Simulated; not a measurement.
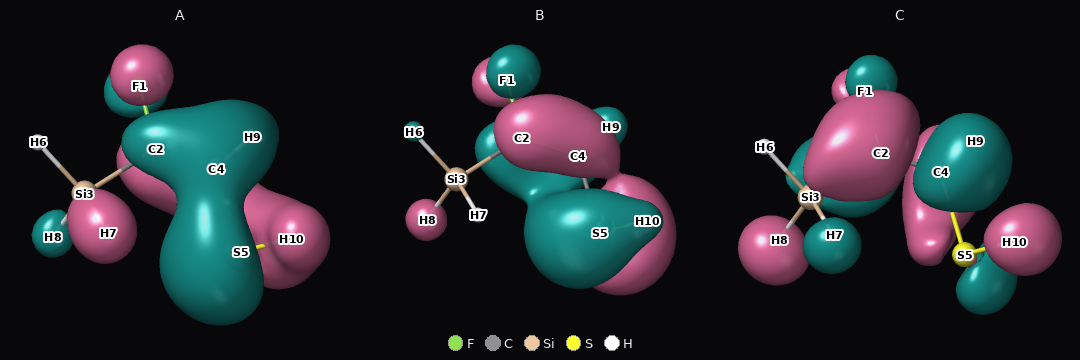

*C2H5FSSi. Three frontier orbitals at ±0.08 Å⁻³ᐟ² (teal and pink are the two phases), in no order.*

Method: RKS PBE0/6-31G.

Input file:

```
crystal:
  periodic: [false, false, false]
  atoms:
    - { symbol: F, position_ang: [-1.9421, -0.1322, -0.0833] }
    - { symbol: C, position_ang: [-0.623, 0.0469, -0.2916] }
    - { symbol: Si, position_ang: [0.4281, -1.2381, 0.5227] }
    - { symbol: C, position_ang: [-0.0478, 1.4707, -0.3837] }
    - { symbol: S, position_ang: [-0.1394, 0.5704, -1.882] }
    - { symbol: H, position_ang: [0.2249, -1.237, 2.004] }
    - { symbol: H, position_ang: [1.9339, -0.9384, 0.3507] }
    - { symbol: H, position_ang: [0.235, -2.5909, 0.0103] }
    - { symbol: H, position_ang: [-0.8491, 2.2727, -0.2592] }
    - { symbol: H, position_ang: [0.52124, 0.8054, -3.07058] }
basis:
  gaussian: { orbitals: "6-31G" }
hamiltonian:
  xc: pbe0
relax:
  f_tol: 0.02
  max_steps: 50
output:
  orbitals: {}
```

Launched as:

```sh
dft run input.yaml --threads 1 --pin off --max-ram 2048MiB --backend cpu --events-out ev --progress --plain --runs-dir out
```

The fields are those of the relaxed geometry.

### Which picture is the HOMO−1, the HOMO and the LUMO?

A is the HOMO−1 (−8.29 eV). It lies mainly on S5 (about 40 %), C4 (about 25 %), C2 (about 15 %) and F1 (about 10 %). B is the HOMO (−7.15 eV). It lies mainly on S5 (about 55 %), C2 (about 15 %), C4 (about 15 %) and F1 (about 5 %). C is the LUMO (−0.52 eV). Its weight (Hirshfeld) is mainly on C2 (about 30 %), C4 (about 30 %), Si3 (about 10 %) and S5 (about 10 %).

### What is the HOMO–LUMO gap?

6.63 eV between the orbital energies.

Timing: the PBE0/6-31G relaxation behind this (10 atoms in its input) took 65 s (wall time) on one thread (processor not recorded). The program was a development build.
